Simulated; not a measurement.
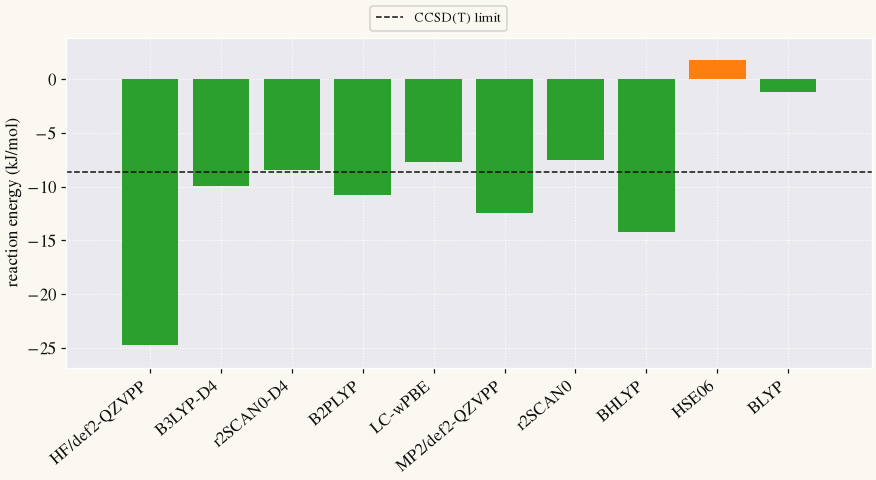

Electronic reaction energy of CH₈SiSn ([CH3][SnH2][SiH3]) + C₂H₈BN (CB(C)N) → C₂H₁₀BNSi (CB(C)N[SiH3]) + CH₆Sn ([CH3][SnH3]) (SMILES in brackets) at several levels (functionals in def2-TZVPP unless a basis is named), isolated molecules at PBE0-D4 triple-zeta geometries, minima by their frequencies, no zero-point or thermal terms. The line is frozen-core CCSD(T) at the basis limit (MP2 extrapolated from triple and quadruple zeta, plus CCSD(T) less MP2 in a smaller set). B2PLYP holds a correlation term that converges slowly with the basis, so part of the distance to the limit is basis error. No dispersion term is added to B2PLYP, LC-wPBE, r2SCAN0, BHLYP, HSE06 and BLYP. The distance of MP2/def2-QZVPP to the limit includes basis error. Core potentials past Kr. The limit lies 4.8 kJ/mol from CCSD(T)/def2-TZVPP, so the line itself is uncertain by a part of that.

Question: What do zero-point energy and temperature add?

Answer: Zero-point change −8.3 kJ/mol; at 298.15 K and 1 bar the CCSD(T) limit plus thermal terms gives an enthalpy of reaction of −17.8 and a free energy of −13.9 kJ/mol (harmonic PBE0-D4 modes, ideal gas).

Question: Give the values.

Answer:
```csv
level,kJ/mol,less CCSD(T) limit
HF/def2-QZVPP,−24.7,−16.1
B3LYP-D4,−9.9,−1.3
r2SCAN0-D4,−8.4,0.2
B2PLYP,−10.7,−2.1
LC-wPBE,−7.7,1.0
MP2/def2-QZVPP,−12.5,−3.9
r2SCAN0,−7.6,1.1
BHLYP,−14.2,−5.6
HSE06,1.8,10.4
BLYP,−1.2,7.5
CCSD(T) limit,−8.6,0.0
```

Known limits of this run: outer-core shells are correlated without core-valence functions, which makes the correlated values less sure; spin-orbit coupling is left out, and with Sn it can shift these values; one conformer of each flexible molecule.
